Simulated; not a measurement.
# Bismuthene, 2 layers from above and from the side

Bismuthene, 2 layers; a = 4.340 Å in the plane. The atoms were relaxed with PBE with D3(BJ) dispersion.

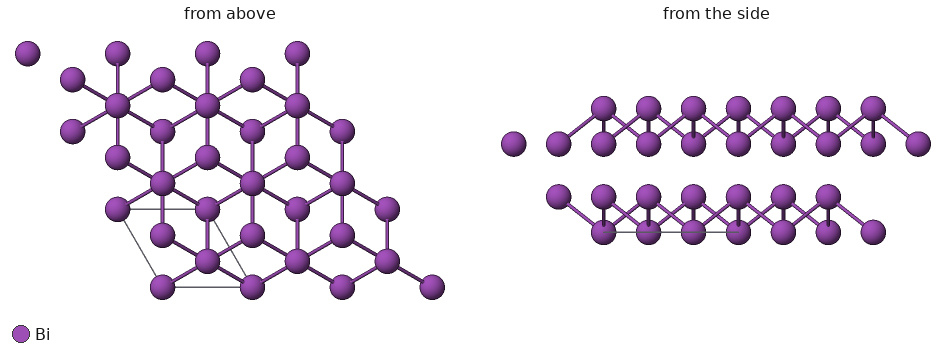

Two layers lie on one another. The gap between them, from the highest nuclei of one to the lowest of the next, measures 2.55 Å, and no bonds cross it. The closest atoms on its two sides are 3.58 Å apart. Around each Bi lie three Bi, 3.04 Å away.

Cost of the run (relaxation of atoms, PBE-D3(BJ), Bi, 4 atoms, k-mesh 12×12×1, cutoff 420 eV): 19 s of wall time on 4 threads of Arm Neoverse V2, shared host.
